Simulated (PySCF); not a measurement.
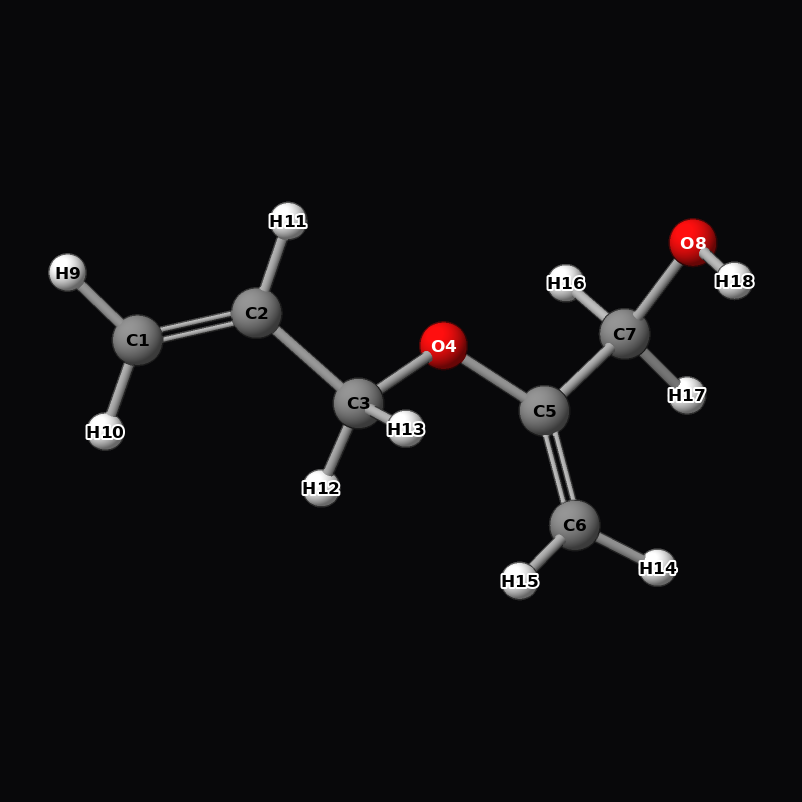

The questions are on isotropic NMR shieldings of the C atoms. Geometry: an image of a reaction path computed with GFN2-xTB, not a minimum. Properties computed with GIAO PBE0/pcSseg-1 NMR shielding, non-relativistic, gas phase (PySCF 2.14.0).

Give the isotropic NMR shieldings of the C atoms atom by atom.

| atom | σ (ppm) |
| --- | --- |
| C1 | 63.5 |
| C2 | 42.5 |
| C3 | 113.2 |
| C5 | 13.6 |
| C6 | 100.8 |
| C7 | 114.2 |

Time and hardware: the PBE0/pcSseg-1 NMR shielding run behind this (18 atoms in its input) needed 37 s (wall time) on one thread of AMD EPYC 7R43, with a peak memory of 0.83 GiB. The host was shared with other jobs.
